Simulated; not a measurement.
# Simulated STM of Ir(210), part 2 of 3

Aim: Tersoff-Hamann images and vacuum spectra of Ir(210).

Plane-wave DFT, PBE-D3(BJ), built-in PAW (the session's first sound run).

So far. Step 2 (Relaxing the slab): The work function of the upper face is 4.96 eV.

## 3. Images and spectra

This step: plane-wave DFT, PBE-D3(BJ), built-in PAW; Tersoff-Hamann images.

In the Tersoff-Hamann model the current follows the density of the states between the Fermi level and the bias, at the tip's place. That density is a faint tail, so the mesh is dense, empty bands are added and converged tightly, and narrow windows give the spectrum.

The input, input.yaml:

```yaml
crystal:
  lattice:
    - [3.84, 0.0, 0.0]
    - [-1.92, 4.29325052, 0.0]
    - [0.0, 0.0, 25.5865010336]
  atoms:
    - { symbol: Ir, position: [0.1, 0.2, 0.3322064236] }
    - { symbol: Ir, position: [0.8, 0.6, 0.3657651389] }
    - { symbol: Ir, position: [0.5, 0.0, 0.3993238541] }
    - { symbol: Ir, position: [0.2017180429, 0.4036821775, 0.4307302794] }
    - { symbol: Ir, position: [0.9022734483, 0.8046354533, 0.4656823955] }
    - { symbol: Ir, position: [0.6003278544, 0.2007145375, 0.4991961284] }
    - { symbol: Ir, position: [0.2969885585, 0.5940008522, 0.5311802118] }
    - { symbol: Ir, position: [-0.0033209598, -0.0068863488, 0.5655226584] }
    - { symbol: Ir, position: [0.701926185, 0.4039415509, 0.6013439414] }
    - { symbol: Ir, position: [0.4000321383, 0.8004013027, 0.6317207621] }
    - { symbol: Ir, position: [0.1001893083, 0.2000471264, 0.6610706591] }
kpoints:
  mp_grid: { grid: [18, 14, 1] }
hamiltonian:
  xc: pbe
  dispersion: d3bj
scf:
  occupations: { method: fermi_dirac, width: 0.05 }
  convergence: { dr2_threshold: 1.0e-09 }
  n_extra_bands: 23
efield:
  axis: 3
  dipole_correction: true
  ramp_position: 0.97
  ramp_width: 0.06
output:
  band_densities:
    - { e_range: [-0.2, 0] }
    - { e_range: [-0.7, 0] }
    - { e_range: [-1.5, 0] }
    - { e_range: [0, 0.2] }
    - { e_range: [0, 0.7] }
    - { e_range: [0, 1.5] }
    - { e_range: [-2.0, -1.8] }
    - { e_range: [-1.8, -1.6] }
    - { e_range: [-1.6, -1.4] }
    - { e_range: [-1.4, -1.2] }
    - { e_range: [-1.2, -1.0] }
    - { e_range: [-1.0, -0.8] }
    - { e_range: [-0.8, -0.6] }
    - { e_range: [-0.6, -0.4] }
    - { e_range: [-0.4, -0.2] }
    - { e_range: [0.2, 0.4] }
    - { e_range: [0.4, 0.6] }
    - { e_range: [0.6, 0.8] }
    - { e_range: [0.8, 1.0] }
    - { e_range: [1.0, 1.2] }
    - { e_range: [1.2, 1.4] }
    - { e_range: [1.4, 1.6] }
    - { e_range: [1.6, 1.8] }
    - { e_range: [1.8, 2.0] }
  band_residual_tolerance: 0.0001
  dos: { projected: true, e_range: [-5, 4] }
  write_potential: true
  write_density: true
  volumetric_format: npy
```

Run with:

```sh
> dft run input.yaml --threads 4 --pin off --max-ram 6144MiB --backend cpu --events-out ev --progress --plain --runs-dir out
```

Numbers of over 12 decimals in the logs are rounded to 6 here.

The program printed:

```text
[...]
Crystal: 11 atoms, lattice volume = 421.821 Å³
Basis set: ecut = 420 eV, 8217 PW (Γ)
Bands: 117, of which v1, the nominal top of the filled ones, is band 94 counted from 1 (93 counted from 0)
Symmetry: 1 space group operations
[...]
k-points: 128 of 252 (time reversal used)
[...]
SCF iter   1: F=—  HF=-131288.061335 eV  |F-HF|=—  |Δ(HF+E_count)|=         —  Δρ=1.00e-2  dr2=3.55e0  ethr=1.77e-3  p=-0.014 e·Å  D=-6.02e-3 V/Å  ΔV_dip=0.15 eV  dr2_dipole=3.33e-1  V_vac-E_F(+/−)=4.74/4.59 eV  ⟨swp⟩=7.5  Hψ=60540  notcnv=0  defer=690
[...]
SCF iter  11: F=-131287.996098 eV  HF=-131287.996098 eV  |F-HF|=0.00e0  |Δ(HF+E_count)|=   1.34e-9  Δρ=1.70e-7  dr2=2.14e-10  ethr=1.00e-12  p=-0.006 e·Å  D=-2.70e-3 V/Å  ΔV_dip=0.07 eV  dr2_dipole=8.84e-13  V_vac-E_F(+/−)=4.96/4.89 eV  ⟨swp⟩=20.6  Hψ=57811  notcnv=0
SCF 1 converged in 11 iterations: F = -131287.996098 eV  dr2 = 2.14e-10
[...]
NSCF: frozen V_eff on 12 k-points
efield: sawtooth ramp at fractional position 0.9700 (kept from the solve that this one continues, or follows in the run), width 0.0600; the density the first Hamiltonian is built on has a dipole p = -0.006 e·Å; the dipole correction subtracts the counter field D = -2.70e-3 V/Å, which shifts the + side's vacuum level by +0.07 eV against the − side's; the planar-averaged density in the ramp window peaks in size at 2.4e-6 e/Å³
[...]
SCF converged after 11 iterations
Free energy (F): -131287.996098 eV
[...]
Internal energy: -131287.884526 eV  (E = F + TS)
E sigma→0 (E₀):  -131287.940312 eV
Entropy (-TS):   -0.111572 eV (-10.143 meV/atom)
Fermi energy:    6.362118 eV
Dipole field:    D = -0.002702 V/Å  (p = -0.006298 e·Å, saw-weighted, corrected)
Work function:   Φ+ = 4.9568 eV   Φ− = 4.8877 eV
[...]
--- Band table (eV; the first three rows and the last of 128) ---
  k-point 0: bands = [... 90 lower, 5.8293, 6.0371, 6.2988, 6.4446, 6.6073, 6.8424, 6.9143, 7.0549, ... 19 higher]
  k-point 1: bands = [... 90 lower, 5.8911, 6.0731, 6.2740, 6.3455, 6.6377, 6.7795, 6.9147, 6.9435, ... 19 higher]
  k-point 2: bands = [... 90 lower, 6.0138, 6.1436, 6.1538, 6.2821, 6.6515, 6.6789, 6.7932, 6.8423, ... 19 higher]
  k-point 127: bands = [... 90 lower, 5.7812, 6.1914, 6.3429, 6.3766, 6.4617, 6.6845, 6.8344, 6.9846, ... 19 higher]
--- Band densities, each state counted as filled ---
  window                                       electrons  max residual (eV)  cut levels
  e_range: [-0.2, 0]                            2.714286             4.2e-6           0
  e_range: [-0.7, 0]                            9.531746             4.2e-6           0
  e_range: [-1.5, 0]                           20.682540             4.2e-6           0
  e_range: [0, 0.2]                             2.761905             3.3e-5           0
  e_range: [0, 0.7]                             9.888889             4.6e-5           0
  e_range: [0, 1.5]                            19.500000             4.6e-5           0
  e_range: [-2, -1.8]                           2.515873             1.6e-6           0
  e_range: [-1.8, -1.6]                         2.492063             1.5e-6           0
  e_range: [-1.6, -1.4]                         2.531746             1.6e-6           0
  e_range: [-1.4, -1.2]                         2.730159             1.7e-6           0
  e_range: [-1.2, -1]                           2.412698             1.6e-6           0
  e_range: [-1, -0.8]                           3.182540             2.5e-6           0
  e_range: [-0.8, -0.6]                         2.706349             2.7e-6           0
  e_range: [-0.6, -0.4]                         2.682540             2.7e-6           0
  e_range: [-0.4, -0.2]                         2.880952             2.7e-6           0
  e_range: [0.2, 0.4]                           2.349206             2.6e-5           0
  e_range: [0.4, 0.6]                           3.285714             3.3e-5           0
  e_range: [0.6, 0.8]                           3.357143             4.6e-5           0
  e_range: [0.8, 1]                             3.071429             3.5e-5           0
  e_range: [1, 1.2]                             2.500000             2.4e-5           0
  e_range: [1.2, 1.4]                           1.579365             2.9e-5           0
  e_range: [1.4, 1.6]                           0.920635             2.6e-5           0
  e_range: [1.6, 1.8]                           0.746032             2.7e-5           0
  e_range: [1.8, 2]                             0.555556             2.6e-5           0
```

It took 6 min on 4 threads of Arm Neoverse V1, shared host; peak memory 5.8 GiB; 24 min of CPU time.

The column dr2 measures how far the density is from self-consistency, as an energy; F and HF (Harris–Foulkes) agree once it is small.

This step gave:

```
energy at zero smearing        : -131287.9403 eV
work function, upper face      : 4.957 eV
work function, lower face      : 4.888 eV
dipole along the normal        : -0.006298 e·Å
decay constant at -0.2 V       : 1.232 Å⁻¹
decay constant at -0.7 V       : 1.258 Å⁻¹
decay constant at -1.5 V       : 1.278 Å⁻¹
decay constant at +0.2 V       : 1.217 Å⁻¹
decay constant at +0.7 V       : 1.156 Å⁻¹
decay constant at +1.5 V       : 1.123 Å⁻¹
step between the vacuum levels : 0.06912 eV
```

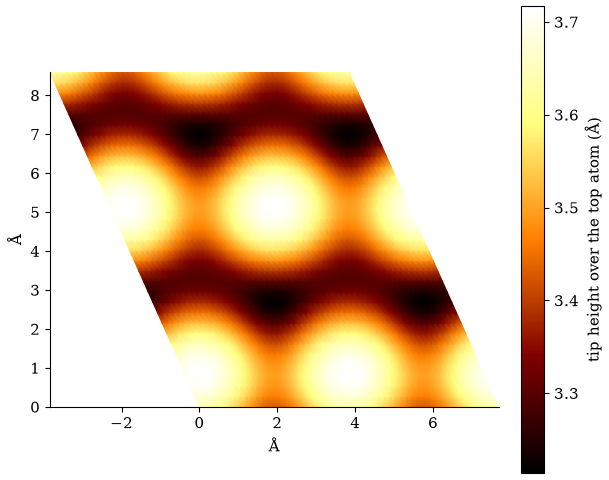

Tip height over the top atom over a1 and a2. Constant current at the density 1.891e-05 e/Å^3, sample bias +0.2 V. The cell is repeated, with its origin at the lower left corner.

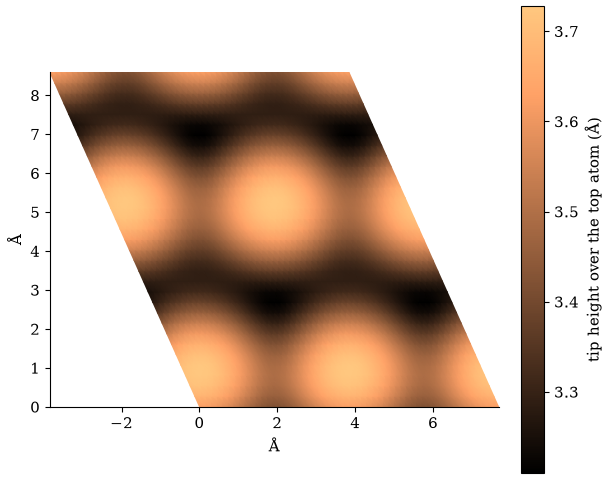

Tip height over the top atom over a1 and a2. Constant current at the density 9.245e-05 e/Å^3, sample bias +0.7 V. The cell is repeated, with its origin at the lower left corner.

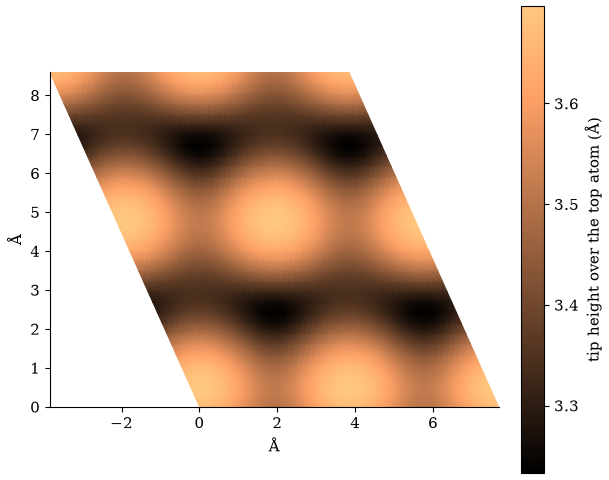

Tip height over the top atom over a1 and a2. Constant current at the density 5.275e-05 e/Å^3, sample bias -0.7 V. The cell is repeated, with its origin at the lower left corner.

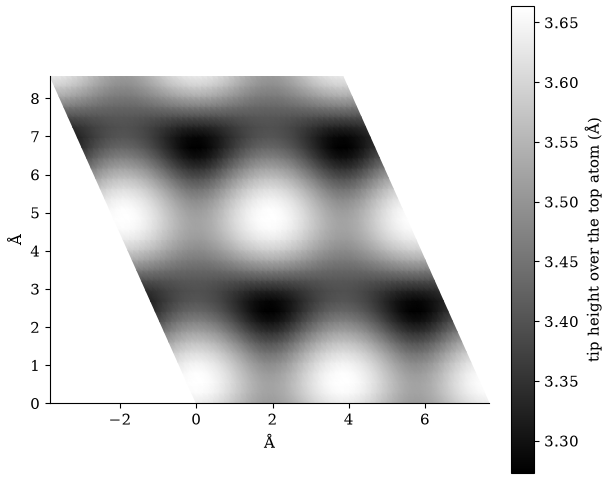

Tip height over the top atom over a1 and a2. Constant current at the density 8.742e-05 e/Å^3, sample bias -1.5 V. The cell is repeated, with its origin at the lower left corner.

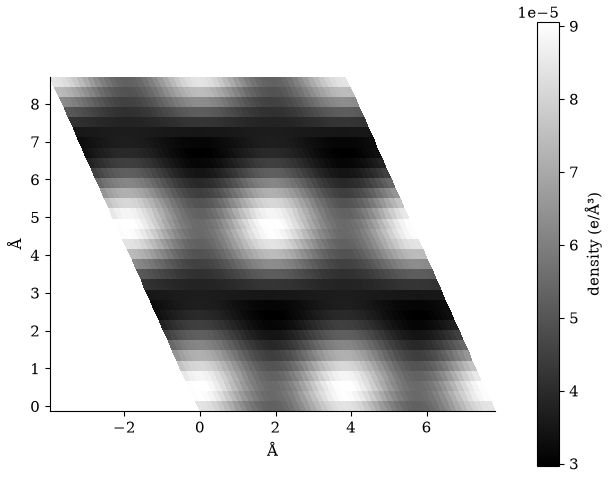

Density over a1 and a2. Constant height 3.5 Å over the top atom, sample bias -0.7 V. The cell is repeated, with its origin at the lower left corner.

Local density of states 4 A over the top atom against energy, zero at the Fermi level; values in e/(Å³ eV):

| energy (eV) | mean over the cell | over Ir (atom 11) |
| --- | --- | --- |
| -1.90 | 6.1e-6 | 6.8e-6 |
| -1.70 | 5.3e-6 | 5.9e-6 |
| -1.50 | 5.2e-6 | 6.5e-6 |
| -1.30 | 6.0e-6 | 7.2e-6 |
| -1.10 | 8.1e-6 | 1.0e-5 |
| -0.90 | 2.0e-5 | 2.6e-5 |
| -0.70 | 2.5e-5 | 3.5e-5 |
| -0.50 | 2.5e-5 | 3.8e-5 |
| -0.30 | 1.6e-5 | 2.3e-5 |
| -0.10 | 1.9e-5 | 2.7e-5 |
| 0.10 | 2.8e-5 | 4.5e-5 |
| 0.30 | 2.8e-5 | 4.1e-5 |
| 0.50 | 6.1e-5 | 9.7e-5 |
| 0.70 | 7.2e-5 | 1.2e-4 |
| 0.90 | 4.8e-5 | 7.9e-5 |
| 1.10 | 3.0e-5 | 5.1e-5 |
| 1.30 | 3.0e-5 | 4.5e-5 |
| 1.50 | 2.6e-5 | 3.9e-5 |
| 1.70 | 3.5e-5 | 5.4e-5 |
| 1.90 | 2.2e-5 | 3.5e-5 |

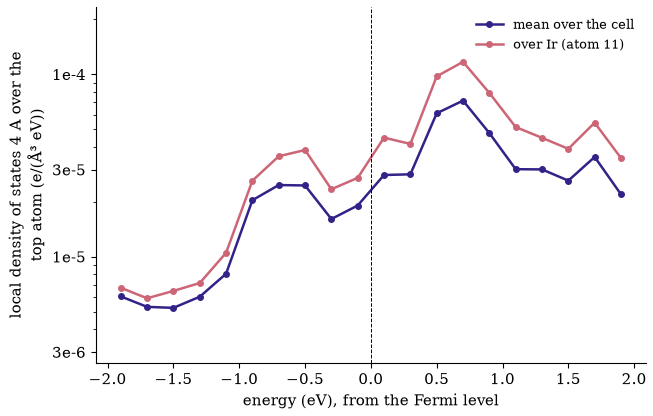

Local density of states 4 A over the top atom, plotted against energy.

States from -0.7 to 0 eV. The planar mean of the window's density by height over the top atom:

| height over the top atom (Å) | planar mean of the window's density (e/Å³) |
| --- | --- |
| 1.50 | 0.00764 |
| 1.75 | 0.00414 |
| 2.00 | 0.00221 |
| 2.25 | 0.00118 |
| 2.50 | 6.4e-4 |
| 2.75 | 3.4e-4 |
| 3.00 | 1.8e-4 |
| 3.25 | 9.9e-5 |
| 3.50 | 5.3e-5 |
| 3.75 | 2.8e-5 |
| 4.00 | 1.5e-5 |
| 4.25 | 8.0e-6 |
| 4.50 | 4.3e-6 |
| 4.75 | 2.3e-6 |
| 5.00 | 1.2e-6 |
| 5.25 | 6.4e-7 |
| 5.50 | 3.4e-7 |
| 5.75 | 1.8e-7 |
| 6.00 | 9.7e-8 |
| 6.25 | 5.2e-8 |
| 6.50 | 2.8e-8 |
| 6.75 | 1.5e-8 |
| 7.00 | 7.9e-9 |

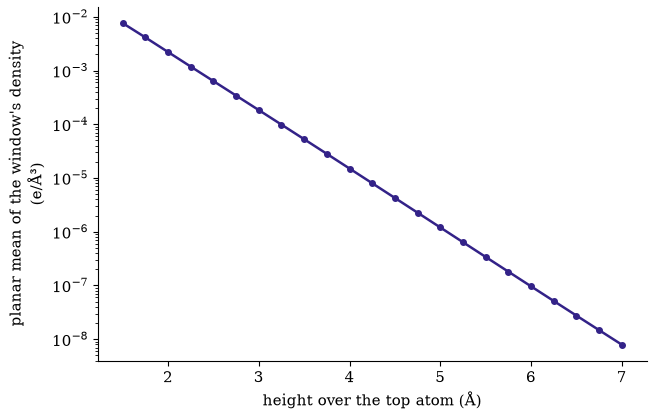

Planar mean of the window's density against height over the top atom.

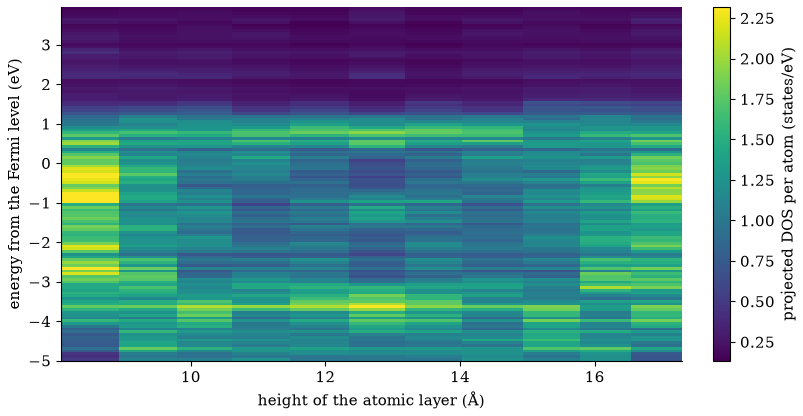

Projected DOS per atom over height of the atomic layer and energy from the Fermi level. Layers: Ir Ir Ir Ir Ir Ir Ir Ir Ir Ir Ir from below.

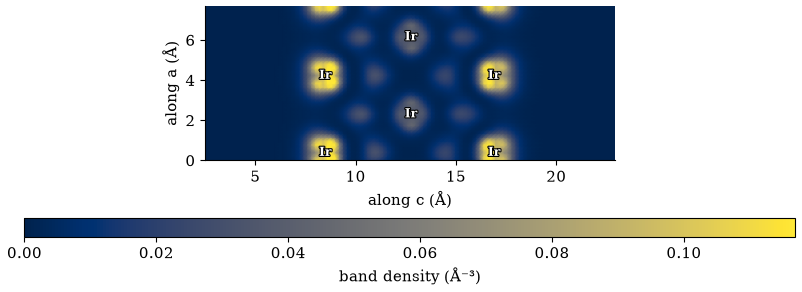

Band density in the ca plane at fractional y = 0.200, with atoms of Ir within 0.2 Å of it. The far vacuum is left out of the map.

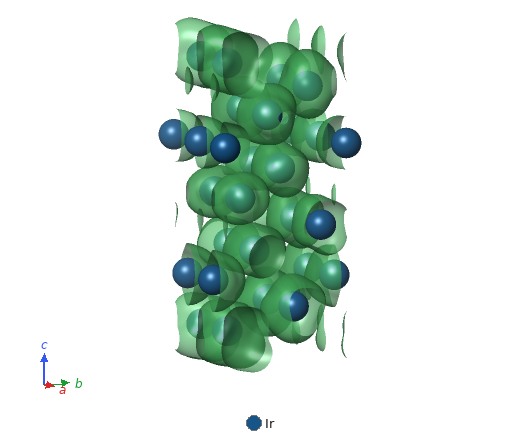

Surface of band density = 0.018 Å⁻³, which holds about 70 % of the integral of its size. 2×1×1 cells are drawn.

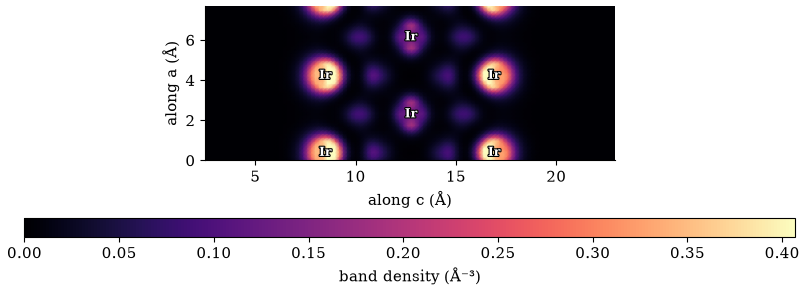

Band density in the ca plane at fractional y = 0.200, with atoms of Ir within 0.2 Å of it. The far vacuum is left out of the map.

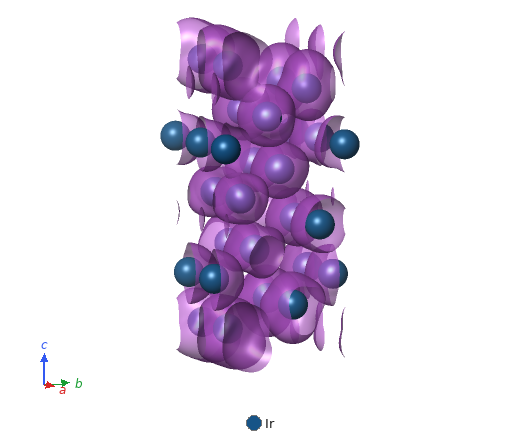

Surface of band density = 0.061 Å⁻³, which holds about 70 % of the integral of its size. 2×1×1 cells are drawn.

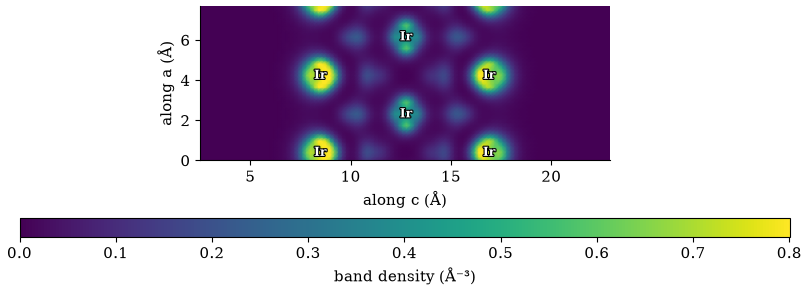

Band density in the ca plane at fractional y = 0.200, with atoms of Ir within 0.2 Å of it. The far vacuum is left out of the map.

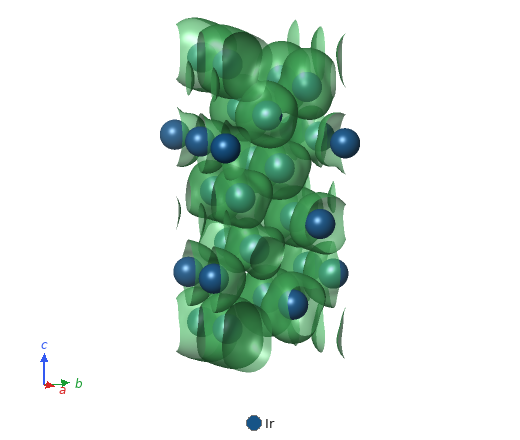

Surface of band density = 0.12 Å⁻³, which holds about 70 % of the integral of its size. 2×1×1 cells are drawn.

By hand: a state at energy E under a flat barrier decays with κ = 0.512 √(barrier in eV) Å⁻¹. For the window at +0.2 V the mean barrier is 4.96 − (+0.10) = 4.86 eV, so κ = 1.13 Å⁻¹ for states at the zone centre; the fit gives 1.22 Å⁻¹. It is larger, as for states with momentum along the surface, which decay faster.

Over the biases and setpoints the corrugation runs from 0.39 to 0.54 Å.

[end of part 2 of 3]

[Logs are printed without paths, hosts, clocks, repeated set-up lines and the standing remarks that a program may print on its own settings, such as how far it seeks lower states.]

[Hosts, paths, dates, database ids (printed as entryN), source tags and the programs' standing remarks are cut or masked in the printed files.]
